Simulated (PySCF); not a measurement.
**C₇H₉N (SMILES C=NC1=CCC=CC1): density, localisation and related maps**

Input

```
{"job": {"kind": "uv", "xc": "PBE0", "basis": "def2-SVPD", "nstates": 6, "ntriplets": 2}, "charge": 0, "multiplicity": 1}
C      2.952034     0.214263    -0.104868
N      1.993114     0.199026     0.704695
C      0.668940     0.085951     0.314475
C      0.131830     0.815082    -0.663845
C     -1.324107     0.803307    -1.000405
C     -2.072947    -0.261226    -0.262263
C     -1.544922    -0.986560     0.707069
C     -0.138312    -0.832631     1.188908
H      3.949493     0.359048     0.284743
H      2.853189     0.079279    -1.186135
H      0.751098     1.500231    -1.228312
H     -1.444961     0.657654    -2.080942
H     -1.765307     1.783802    -0.774116
H     -3.099752    -0.411616    -0.566589
H     -2.131656    -1.742899     1.210779
H      0.350522    -1.812162     1.234919
H     -0.135254    -0.438519     2.211978
```

Command:

```sh
OMP_NUM_THREADS=1 python probes_run.py task.json out
```

Geometry: GFN2-xTB.

These are results of PBE0/def2-SVPD, SCF density, gas phase (PySCF 2.14.0), not measurements.

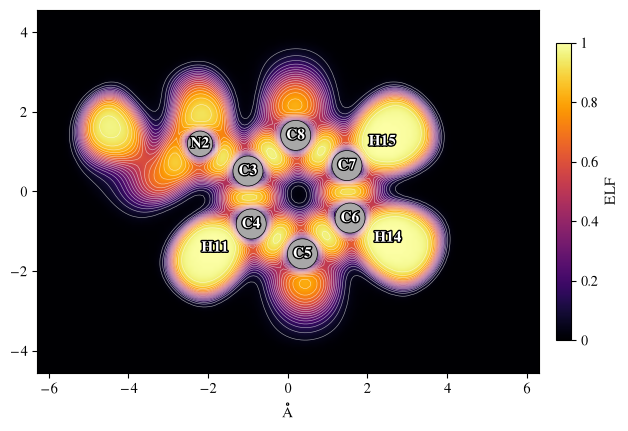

Figure 1. Electron localisation function on the plane of atoms N2, C3 and C4. Grey discs cover the atomic cores.

Interpret the plot.

Atoms in the plane: N, C and H. C–C (1.32 Å): the ELF peaks at about 0.90 between the atoms: a short, multiple covalent bond. C–H (1.08 Å): the ELF climbs to about 1 towards the hydrogen, as it does in any bond to H; an ordinary covalent bond to hydrogen. C–N (1.39 Å): the ELF peaks at about 0.95 between the atoms (a covalent bond). C–C (1.49 Å): the ELF peaks at about 0.95 between the atoms; a shared electron pair. The ELF also peaks beside N2, away from the bonds: lone-pair regions.

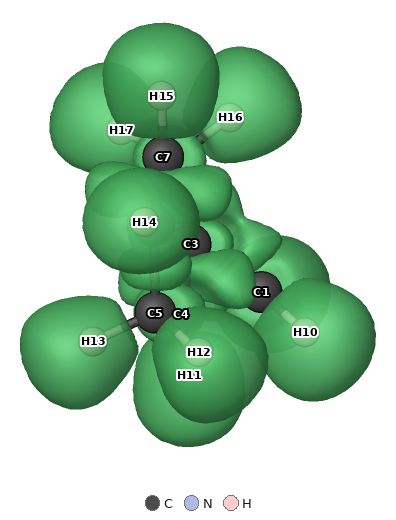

Figure 2. Isosurface of the ELF at 0.75 (green), seen at an oblique angle. Core shells and regions of very low density are left out.

Where are the electrons localised?

The surface consists of six regions between bonded C–C atoms (shared pairs), nine regions around hydrogen nuclei and one region on N in which the atom's valence shell and bonds are merged.


C–N (1.26 Å): the ELF peaks at about 0.90 between the atoms (a multiple bond).

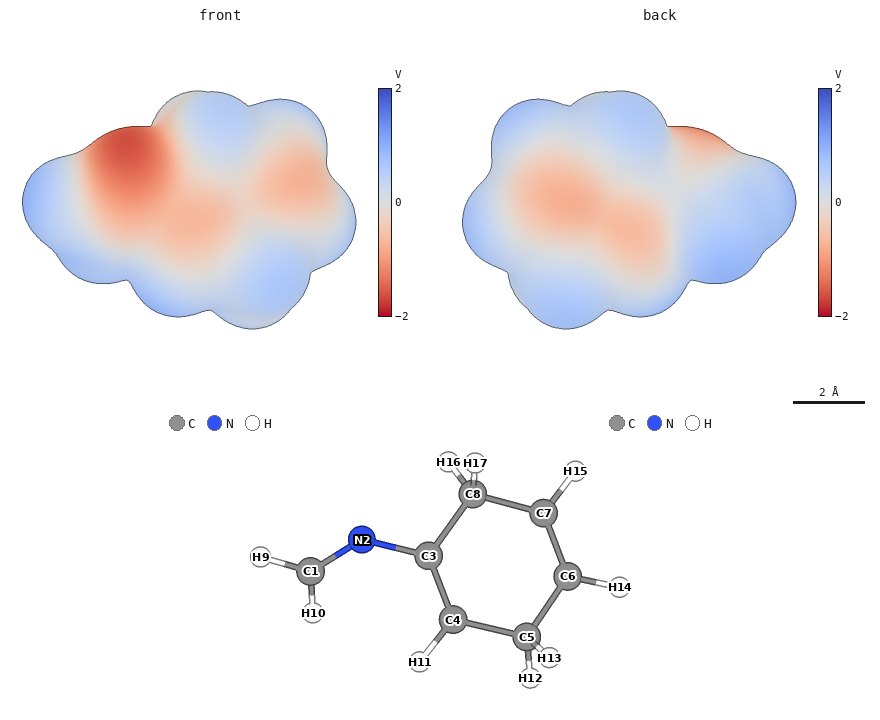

Figure 3. The electrostatic potential painted on the density surface at 0.002 e/bohr³, seen from the front and from behind; red is negative and blue positive. The bare structure is drawn below in the same view.

Describe the electrostatic potential map.

The most negative region (about −1.6 V) lies over N2, the most positive (about +0.8 V) over H9 and H10. N2 is a likely acceptor of a hydrogen bond.

The TDDFT PBE0/def2-SVPD run behind this (17 atoms in its input) took 46 s of wall time on one thread of Arm Neoverse V2, with a peak memory of 0.91 GiB. The host was shared with other jobs, which can slow a run.
